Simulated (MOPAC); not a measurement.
**Run report: C$_{3}$H$_{14}$Si$_{3}$, energy and gradient calculation**

The run: energy and gradient calculation of C$_{3}$H$_{14}$Si$_{3}$, SMILES C[SiH2]C(C)([SiH3])[SiH3]. Method and program: AM1, closed shell (MOPAC 23.2.5).

The geometry comes from this level: GFN2-xTB.

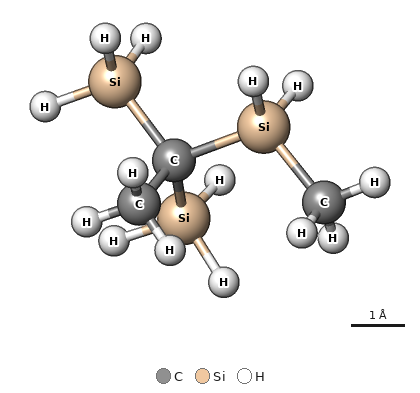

**Figure 1.** The input geometry (ball-and-stick view, seen at a tilt). Bond lengths as drawn: C–C 1.54 Å, C–H 1.09 Å, C–Si 1.90 to 1.91 Å and H–Si 1.46 to 1.47 Å.

Input file (calc.mop)
```
am1 disp 1scf gradients bonds threads=1 aux(precision=6)
C3H14Si3 gradient

C     -0.669110 +1    -2.363480 +1    -0.931190 +1
Si    -0.065900 +1    -0.617200 +1    -1.366730 +1
C      0.196470 +1     0.453550 +1     0.196850 +1
C      1.217270 +1    -0.229210 +1     1.118050 +1
Si    -1.437040 +1     0.682310 +1     1.157380 +1
Si     0.887970 +1     2.157920 +1    -0.314560 +1
H     -1.610070 +1    -2.335870 +1    -0.390180 +1
H     -0.824440 +1    -2.950640 +1    -1.831100 +1
H      0.051100 +1    -2.895800 +1    -0.317190 +1
H      1.212490 +1    -0.742360 +1    -2.087940 +1
H     -1.047490 +1     0.023700 +1    -2.252600 +1
H      1.418300 +1     0.378040 +1     2.001150 +1
H      2.166090 +1    -0.389890 +1     0.604790 +1
H      0.855750 +1    -1.198450 +1     1.461840 +1
H     -2.461460 +1     1.276250 +1     0.297090 +1
H     -1.918670 +1    -0.610540 +1     1.659510 +1
H     -1.216080 +1     1.548830 +1     2.320980 +1
H     -0.051100 +1     2.852580 +1    -1.195070 +1
H      1.129240 +1     2.974220 +1     0.880530 +1
H      2.166690 +1     1.986030 +1    -1.011610 +1
```

Launch command:
```bash
mopac calc.mop
```

What the program printed
```
MOPAC v23.2.5
AM1 CALCULATION RESULTS

 *  AM1        - The AM1 Hamiltonian to be used
 *  1SCF       - DO 1 SCF AND THEN STOP
 *  THREADS=1  - MULTI-THREADING NOT USED
 *  AUX        - OUTPUT AUXILIARY INFORMATION
 *  GRADIENTS  - ALL GRADIENTS TO BE PRINTED
 *  DISP       - PRINT DISPERSION AND HYDROGEN BOND ENERGIES
 *  BONDS      - FINAL BOND-ORDER MATRIX TO BE PRINTED
am1 disp 1scf gradients bonds threads=1 aux(precision=6)
 C3H14Si3 gradient

   ATOM   CHEMICAL          X               Y               Z
  NUMBER   SYMBOL      (ANGSTROMS)     (ANGSTROMS)     (ANGSTROMS)

     1       C         -0.66911000  *  -2.36348000  *  -0.93119000  *
     2      Si         -0.06590000  *  -0.61720000  *  -1.36673000  *
     3       C          0.19647000  *   0.45355000  *   0.19685000  *
     4       C          1.21727000  *  -0.22921000  *   1.11805000  *
     5      Si         -1.43704000  *   0.68231000  *   1.15738000  *
     6      Si          0.88797000  *   2.15792000  *  -0.31456000  *
     7       H         -1.61007000  *  -2.33587000  *  -0.39018000  *
     8       H         -0.82444000  *  -2.95064000  *  -1.83110000  *
     9       H          0.05110000  *  -2.89580000  *  -0.31719000  *
    10       H          1.21249000  *  -0.74236000  *  -2.08794000  *
    11       H         -1.04749000  *   0.02370000  *  -2.25260000  *
    12       H          1.41830000  *   0.37804000  *   2.00115000  *
    13       H          2.16609000  *  -0.38989000  *   0.60479000  *
    14       H          0.85575000  *  -1.19845000  *   1.46184000  *
    15       H         -2.46146000  *   1.27625000  *   0.29709000  *
    16       H         -1.91867000  *  -0.61054000  *   1.65951000  *
    17       H         -1.21608000  *   1.54883000  *   2.32098000  *
    18       H         -0.05110000  *   2.85258000  *  -1.19507000  *
    19       H          1.12924000  *   2.97422000  *   0.88053000  *
    20       H          2.16669000  *   1.98603000  *  -1.01161000  *

          CARTESIAN COORDINATES

    NO.       ATOM           X           Y           Z

     1         C         -0.6691     -2.3635     -0.9312
     2        Si         -0.0659     -0.6172     -1.3667
     3         C          0.1965      0.4536      0.1968
     4         C          1.2173     -0.2292      1.1180
     5        Si         -1.4370      0.6823      1.1574
     6        Si          0.8880      2.1579     -0.3146
     7         H         -1.6101     -2.3359     -0.3902
     8         H         -0.8244     -2.9506     -1.8311
     9         H          0.0511     -2.8958     -0.3172
    10         H          1.2125     -0.7424     -2.0879
    11         H         -1.0475      0.0237     -2.2526
    12         H          1.4183      0.3780      2.0011
    13         H          2.1661     -0.3899      0.6048
    14         H          0.8558     -1.1985      1.4618
    15         H         -2.4615      1.2763      0.2971
    16         H         -1.9187     -0.6105      1.6595
    17         H         -1.2161      1.5488      2.3210
    18         H         -0.0511      2.8526     -1.1951
    19         H          1.1292      2.9742      0.8805
    20         H          2.1667      1.9860     -1.0116

           Empirical Formula: C3 H14 Si3  =    20 atoms

      MOLECULAR POINT GROUP   :   C1

      RHF CALCULATION, NO. OF DOUBLY OCCUPIED LEVELS = 19

 -------------------------------------------------------------------------------
 am1 disp 1scf gradients bonds threads=1 aux(precision=6)
 C3H14Si3 gradient

     1SCF WAS SPECIFIED, SO BFGS WAS NOT USED
     SCF FIELD WAS ACHIEVED

                              AM1 CALCULATION

          FINAL HEAT OF FORMATION =        -15.93477 KCAL/MOL =     -66.67109 KJ/MOL

          TOTAL ENERGY            =     -19086.21821 KCAL/MOL = ELECTRONIC ENERGY + CORE-CORE REPULSION
          ENERGY OF ATOMS         =      19070.28344 KCAL/MOL
                              SUM =        -15.93477 KCAL/MOL
          DISPERSION ENERGY       =          0.00000 KCAL/MOL
                              SUM =        -15.93477 KCAL/MOL = FINAL HEAT OF FORMATION

          TOTAL ENERGY            =       -827.65676 EV
          ELECTRONIC ENERGY       =      -3966.53098 EV
          CORE-CORE REPULSION     =       3138.87422 EV
          COSMO AREA              =        188.97 SQUARE ANGSTROMS
          COSMO VOLUME            =        211.41 CUBIC ANGSTROMS

          GRADIENT NORM           =        103.23690          =       23.08447 PER ATOM
          IONIZATION POTENTIAL    =         10.545488 EV
          HOMO LUMO ENERGIES (EV) =        -10.545  0.793
          NO. OF FILLED LEVELS    =         19
          MOLECULAR WEIGHT        =        134.4001         POINT GROUP:  C1

          MOLECULAR DIMENSIONS (Angstroms)

            Atom       Atom       Distance
            H    19    H     8     6.80248
            H    16    H    20     4.99497
            H    15    H    13     4.08665

          SCF CALCULATIONS        =          1

          WALL-CLOCK TIME         =      0.020 SECONDS
          COMPUTATION TIME        =      0.019 SECONDS

          LARGEST ATOMIC GRADIENTS

          Atom     Label                     Cartesian Gradients           Cartesian Coordinates       |Gradient|
                                           X          Y          Z        X          Y          Z

             4       C                  42.329    -29.085     38.506    1.21727   -0.22921    1.11805     64.190
             1       C                 -11.716    -34.176     10.058   -0.66911   -2.36348   -0.93119     37.502
             2      Si                  -1.904     15.685    -20.675   -0.06590   -0.61720   -1.36673     26.021
            14       H                  10.625     22.040     -5.946    0.85575   -1.19845    1.46184     25.179
            12       H                  -2.808    -15.820    -19.027    1.41830    0.37804    2.00115     24.904
            13       H                 -20.072      2.694     13.769    2.16609   -0.38989    0.60479     24.489
             8       H                   2.675     10.151     21.180   -0.82444   -2.95064   -1.83110     23.639
             9       H                 -17.143      7.830    -13.393    0.05110   -2.89580   -0.31719     23.121
             7       H                  19.807     -2.826    -11.232   -1.61007   -2.33587   -0.39018     22.944
             6      Si                  -0.270     18.854    -10.689    0.88797    2.15792   -0.31456     21.675

       FINAL  POINT  AND  DERIVATIVES

   PARAMETER     ATOM    TYPE            VALUE        GRADIENT
      1          1  C    CARTESIAN X    -0.669110    -11.715575  KCAL/ANGSTROM
      2          1  C    CARTESIAN Y    -2.363480    -34.175993  KCAL/ANGSTROM
      3          1  C    CARTESIAN Z    -0.931190     10.057773  KCAL/ANGSTROM
      4          2 Si    CARTESIAN X    -0.065900     -1.903749  KCAL/ANGSTROM
      5          2 Si    CARTESIAN Y    -0.617200     15.684651  KCAL/ANGSTROM
      6          2 Si    CARTESIAN Z    -1.366730    -20.674635  KCAL/ANGSTROM
      7          3  C    CARTESIAN X     0.196470     -5.113739  KCAL/ANGSTROM
      8          3  C    CARTESIAN Y     0.453550      0.675568  KCAL/ANGSTROM
      9          3  C    CARTESIAN Z     0.196850     -4.739768  KCAL/ANGSTROM
     10          4  C    CARTESIAN X     1.217270     42.328650  KCAL/ANGSTROM
     11          4  C    CARTESIAN Y    -0.229210    -29.084720  KCAL/ANGSTROM
     12          4  C    CARTESIAN Z     1.118050     38.505928  KCAL/ANGSTROM
     13          5 Si    CARTESIAN X    -1.437040    -19.936740  KCAL/ANGSTROM
     14          5 Si    CARTESIAN Y     0.682310      5.729791  KCAL/ANGSTROM
     15          5 Si    CARTESIAN Z     1.157380      1.614727  KCAL/ANGSTROM
     16          6 Si    CARTESIAN X     0.887970     -0.270356  KCAL/ANGSTROM
     17          6 Si    CARTESIAN Y     2.157920     18.854404  KCAL/ANGSTROM
     18          6 Si    CARTESIAN Z    -0.314560    -10.689322  KCAL/ANGSTROM
     19          7  H    CARTESIAN X    -1.610070     19.806500  KCAL/ANGSTROM
     20          7  H    CARTESIAN Y    -2.335870     -2.825799  KCAL/ANGSTROM
     21          7  H    CARTESIAN Z    -0.390180    -11.231673  KCAL/ANGSTROM
     22          8  H    CARTESIAN X    -0.824440      2.675298  KCAL/ANGSTROM
     23          8  H    CARTESIAN Y    -2.950640     10.150853  KCAL/ANGSTROM
     24          8  H    CARTESIAN Z    -1.831100     21.180331  KCAL/ANGSTROM
     25          9  H    CARTESIAN X     0.051100    -17.143271  KCAL/ANGSTROM
     26          9  H    CARTESIAN Y    -2.895800      7.829970  KCAL/ANGSTROM
     27          9  H    CARTESIAN Z    -0.317190    -13.392674  KCAL/ANGSTROM
     28         10  H    CARTESIAN X     1.212490      3.360835  KCAL/ANGSTROM
     29         10  H    CARTESIAN Y    -0.742360     -0.197316  KCAL/ANGSTROM
     30         10  H    CARTESIAN Z    -2.087940     -1.255785  KCAL/ANGSTROM
     31         11  H    CARTESIAN X    -1.047490     -1.656776  KCAL/ANGSTROM
     32         11  H    CARTESIAN Y     0.023700      1.588270  KCAL/ANGSTROM
     33         11  H    CARTESIAN Z    -2.252600     -0.799779  KCAL/ANGSTROM
     34         12  H    CARTESIAN X     1.418300     -2.808272  KCAL/ANGSTROM
     35         12  H    CARTESIAN Y     0.378040    -15.820318  KCAL/ANGSTROM
     36         12  H    CARTESIAN Z     2.001150    -19.027241  KCAL/ANGSTROM
     37         13  H    CARTESIAN X     2.166090    -20.072138  KCAL/ANGSTROM
     38         13  H    CARTESIAN Y    -0.389890      2.694271  KCAL/ANGSTROM
     39         13  H    CARTESIAN Z     0.604790     13.768554  KCAL/ANGSTROM
     40         14  H    CARTESIAN X     0.855750     10.624640  KCAL/ANGSTROM
     41         14  H    CARTESIAN Y    -1.198450     22.039642  KCAL/ANGSTROM
     42         14  H    CARTESIAN Z     1.461840     -5.945739  KCAL/ANGSTROM
     43         15  H    CARTESIAN X    -2.461460      0.789178  KCAL/ANGSTROM
     44         15  H    CARTESIAN Y     1.276250     -0.125346  KCAL/ANGSTROM
     45         15  H    CARTESIAN Z     0.297090     -0.768669  KCAL/ANGSTROM
     46         16  H    CARTESIAN X    -1.918670     -0.046389  KCAL/ANGSTROM
     47         16  H    CARTESIAN Y    -0.610540     -1.221721  KCAL/ANGSTROM
     48         16  H    CARTESIAN Z     1.659510      0.917636  KCAL/ANGSTROM
     49         17  H    CARTESIAN X    -1.216080      0.774033  KCAL/ANGSTROM
     50         17  H    CARTESIAN Y     1.548830      0.360924  KCAL/ANGSTROM
     51         17  H    CARTESIAN Z     2.320980      0.952478  KCAL/ANGSTROM
     52         18  H    CARTESIAN X    -0.051100     -0.288064  KCAL/ANGSTROM
     53         18  H    CARTESIAN Y     2.852580     -1.153622  KCAL/ANGSTROM
     54         18  H    CARTESIAN Z    -1.195070      0.358040  KCAL/ANGSTROM
     55         19  H    CARTESIAN X     1.129240      0.001360  KCAL/ANGSTROM
     56         19  H    CARTESIAN Y     2.974220     -0.134995  KCAL/ANGSTROM
     57         19  H    CARTESIAN Z     0.880530      1.340353  KCAL/ANGSTROM
     58         20  H    CARTESIAN X     2.166690      0.594572  KCAL/ANGSTROM
     59         20  H    CARTESIAN Y     1.986030     -0.868514  KCAL/ANGSTROM
     60         20  H    CARTESIAN Z    -1.011610     -0.170538  KCAL/ANGSTROM

   ATOM   CHEMICAL          X               Y               Z
  NUMBER   SYMBOL      (ANGSTROMS)     (ANGSTROMS)     (ANGSTROMS)

     1       C         -0.66911000  *  -2.36348000  *  -0.93119000  *
     2      Si         -0.06590000  *  -0.61720000  *  -1.36673000  *
     3       C          0.19647000  *   0.45355000  *   0.19685000  *
     4       C          1.21727000  *  -0.22921000  *   1.11805000  *
     5      Si         -1.43704000  *   0.68231000  *   1.15738000  *
     6      Si          0.88797000  *   2.15792000  *  -0.31456000  *
     7       H         -1.61007000  *  -2.33587000  *  -0.39018000  *
     8       H         -0.82444000  *  -2.95064000  *  -1.83110000  *
     9       H          0.05110000  *  -2.89580000  *  -0.31719000  *
    10       H          1.21249000  *  -0.74236000  *  -2.08794000  *
    11       H         -1.04749000  *   0.02370000  *  -2.25260000  *
    12       H          1.41830000  *   0.37804000  *   2.00115000  *
    13       H          2.16609000  *  -0.38989000  *   0.60479000  *
    14       H          0.85575000  *  -1.19845000  *   1.46184000  *
    15       H         -2.46146000  *   1.27625000  *   0.29709000  *
    16       H         -1.91867000  *  -0.61054000  *   1.65951000  *
    17       H         -1.21608000  *   1.54883000  *   2.32098000  *
    18       H         -0.05110000  *   2.85258000  *  -1.19507000  *
    19       H          1.12924000  *   2.97422000  *   0.88053000  *
    20       H          2.16669000  *   1.98603000  *  -1.01161000  *

                             CARTESIAN COORDINATES

   1    C       -0.669110000    -2.363480000    -0.931190000
   2   Si       -0.065900000    -0.617200000    -1.366730000
   3    C        0.196470000     0.453550000     0.196850000
   4    C        1.217270000    -0.229210000     1.118050000
   5   Si       -1.437040000     0.682310000     1.157380000
   6   Si        0.887970000     2.157920000    -0.314560000
   7    H       -1.610070000    -2.335870000    -0.390180000
   8    H       -0.824440000    -2.950640000    -1.831100000
   9    H        0.051100000    -2.895800000    -0.317190000
  10    H        1.212490000    -0.742360000    -2.087940000
  11    H       -1.047490000     0.023700000    -2.252600000
  12    H        1.418300000     0.378040000     2.001150000
  13    H        2.166090000    -0.389890000     0.604790000
  14    H        0.855750000    -1.198450000     1.461840000
  15    H       -2.461460000     1.276250000     0.297090000
  16    H       -1.918670000    -0.610540000     1.659510000
  17    H       -1.216080000     1.548830000     2.320980000
  18    H       -0.051100000     2.852580000    -1.195070000
  19    H        1.129240000     2.974220000     0.880530000
  20    H        2.166690000     1.986030000    -1.011610000

           Empirical Formula: C3 H14 Si3  =    20 atoms

      MOLECULAR POINT GROUP   :   C1

                  EIGENVALUES
 -33.03917 -28.89672 -23.12919 -16.40626 -16.05458 -15.26989 -14.55718 -14.26453
 -14.04957 -13.48962 -13.27421 -12.44945 -12.16154 -11.79954 -11.75802 -11.52069
 -11.45843 -10.63488 -10.54549   0.79259   0.83834   1.56458   1.60994   1.67698
   1.70324   1.78652   1.81330   1.97142   2.29342   2.31410   2.34728   4.26014
   4.53225   4.53695   4.58854   4.60496   5.10346   5.42380

              NET ATOMIC CHARGES AND DIPOLE CONTRIBUTIONS

  ATOM NO.   TYPE          CHARGE      No. of ELECS.   s-Pop       p-Pop
    1          C          -0.487053        4.4871     1.25492     3.23214
    2         Si           0.841215        3.1588     0.84208     2.31670
    3          C          -0.773619        4.7736     1.33263     3.44099
    4          C          -0.174217        4.1742     1.20725     2.96697
    5         Si           0.722034        3.2780     0.85207     2.42589
    6         Si           0.717201        3.2828     0.85295     2.42985
    7          H           0.086293        0.9137     0.91371
    8          H           0.085180        0.9148     0.91482
    9          H           0.085321        0.9147     0.91468
   10          H          -0.177173        1.1772     1.17717
   11          H          -0.180110        1.1801     1.18011
   12          H           0.074980        0.9250     0.92502
   13          H           0.075961        0.9240     0.92404
   14          H           0.075846        0.9242     0.92415
   15          H          -0.164101        1.1641     1.16410
   16          H          -0.162378        1.1624     1.16238
   17          H          -0.161429        1.1614     1.16143
   18          H          -0.163993        1.1640     1.16399
   19          H          -0.159902        1.1599     1.15990
   20          H          -0.160054        1.1601     1.16005
 DIPOLE           X         Y         Z       TOTAL
 POINT-CHG.     0.016     0.359    -0.207     0.415
 HYBRID         0.218    -0.762     0.509     0.942
 SUM            0.234    -0.403     0.302     0.555

          ATOMIC ORBITAL ELECTRON POPULATIONS

     Atom    s        px        py        pz
    1  C   1.25492   1.05769   1.12314   1.05130
    2 Si   0.84208   0.80868   0.74788   0.76013
    3  C   1.33263   1.13166   1.16002   1.14931
    4  C   1.20725   0.97700   1.00424   0.98573
    5 Si   0.85207   0.77557   0.83310   0.81723
    6 Si   0.85295   0.82614   0.77502   0.82869
    7  H   0.91371
    8  H   0.91482
    9  H   0.91468
   10  H   1.17717
   11  H   1.18011
   12  H   0.92502
   13  H   0.92404
   14  H   0.92415
   15  H   1.16410
   16  H   1.16238
   17  H   1.16143
   18  H   1.16399
   19  H   1.15990
   20  H   1.16005

          BONDING CONTRIBUTION OF EACH M.O.

  1.7558  1.7780  1.7210  1.9547  1.9583  1.9671  2.0025  1.9998  2.0219  2.0088
  2.0087  1.9775  1.9732  1.9531  1.9497  1.9488  1.9359  2.0009  1.9936 -1.8302
 -1.8318 -1.9137 -1.9433 -1.9127 -1.9143 -1.9314 -1.9349 -1.9363 -1.9791 -1.9693
 -1.9556 -1.9640 -1.9534 -1.9533 -1.9540 -1.9548 -2.0556 -2.0214

            (VALENCIES)   BOND ORDERS

     1  C     (3.897)     9  H 0.980     7  H 0.980     8  H 0.980     2 Si 0.943

     2 Si     (3.812)    10  H 0.953    11  H 0.952     1  C 0.943     3  C 0.910

     3  C     (3.791)     4  C 0.997     5 Si 0.927     6 Si 0.927     2 Si 0.910

     4  C     (3.945)     3  C 0.997    12  H 0.974    13  H 0.974    14  H 0.974

     5 Si     (3.862)    15  H 0.965    17  H 0.965    16  H 0.965     3  C 0.927

     6 Si     (3.863)    19  H 0.966    20  H 0.965    18  H 0.965     3  C 0.927

     7  H     (0.993)     1  C 0.980

     8  H     (0.993)     1  C 0.980

     9  H     (0.993)     1  C 0.980

    10  H     (0.969)     2 Si 0.953

    11  H     (0.968)     2 Si 0.952

    12  H     (0.994)     4  C 0.974

    13  H     (0.994)     4  C 0.974

    14  H     (0.994)     4  C 0.974

    15  H     (0.973)     5 Si 0.965

    16  H     (0.974)     5 Si 0.965

    17  H     (0.974)     5 Si 0.965

    18  H     (0.973)     6 Si 0.965

    19  H     (0.974)     6 Si 0.966

    20  H     (0.974)     6 Si 0.965

 *                    *
 * JOB ENDED NORMALLY *
 *                    *

 TOTAL JOB TIME:             0.03 SECONDS

 == MOPAC DONE ==
```

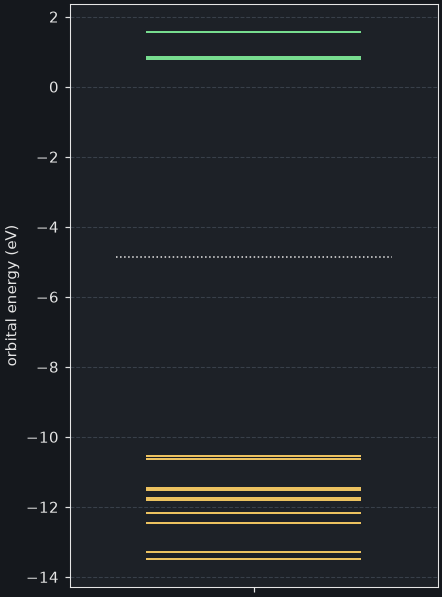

**Figure 2.** Orbital energies near the frontier; the dotted line parts filled from empty levels, and levels within 0.02 eV of each other stand side by side. Highest filled −10.55 eV, lowest empty 0.79 eV, 11.34 eV apart.

Results in brief

| quantity | value |
| --- | --- |
| outcome | converged |
| total energy | −30.415825 hartree |
| dispersion energy | 0.000000 hartree |
| heat of formation | −15.93 kcal/mol |
| basis functions | 38 |
| largest force | 2.784 eV/Å |
| HOMO | −10.54 eV |
| LUMO | 0.79 eV |
| dipole moment | 0.56 D |
| hardware | 1 thread of Arm Neoverse N1, 98 GiB of memory available, shared host |
| peak memory | 0.069 GiB |

MOPAC's energies along a path are heats of formation.
